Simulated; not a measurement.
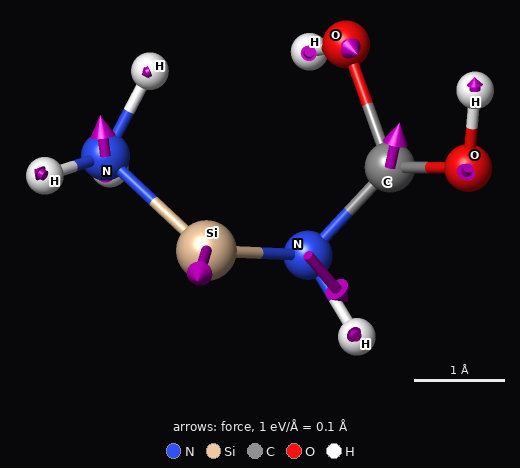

Starting geometry of CH6N2O2Si with the computed forces as purple arrows. Style: ball-and-stick. Shown at a tilt.

The run was meant to prepare an end point of a later path (hydrogen shift) calculation, from a guessed geometry; whether the relaxed structure still is that end point isn't judged here.

All numbers below come from an electronic-structure code, RKS PBE-D4/def2-SVP. Set-up: no spin polarisation; force threshold 0.02 eV/Å; at most 50 steps.

Q: Is this structure relaxed? If not, where do the atoms go?

A: It isn't relaxed: the largest force vector, on the Si atom, is 9.64 eV/Å. The final displacements have little in common with the starting forces (cosine between the two patterns 0.27). After 11 accepted moves (13 points after the start) the energy has fallen by 515.1 kJ/mol. Largest force component: 8.5 eV/Å at the start, 0.019 eV/Å at the end. The line search rejected the trial steps at points 8, 11 of the run, counted from 0. An H atom moves most after the best rigid fit: 0.62 Å. By element the largest moves are H 0.62 Å, C 0.60 Å, Si 0.44 Å, O 0.36 Å, N 0.17 Å. Among the contacts that change: H–Si 1.980 → 2.695 Å, C–Si 2.423 → 1.939 Å, N–Si 1.693 → 2.061 Å, N–Si 1.593 → 1.871 Å. Among the angles between lasting bonds that change: Si–N–C 110.4° → 70.6°, Si–N–H 89.6° → 117.5°, H–N–H 136.5° → 109.6°.

Run time: the PBE-D4/def2-SVP relaxation behind this (12 atoms in its input) took 55 s of wall time on 2 threads of Intel Xeon Platinum 8259CL (Skylake/Cascade Lake), with a peak memory of 0.18 GiB. The command was `dft run input.yaml --threads 2 --pin off --max-ram 3072MiB --backend cpu --events-out ev --progress --plain --runs-dir out`. The host was shared with other jobs. The program was a development build.
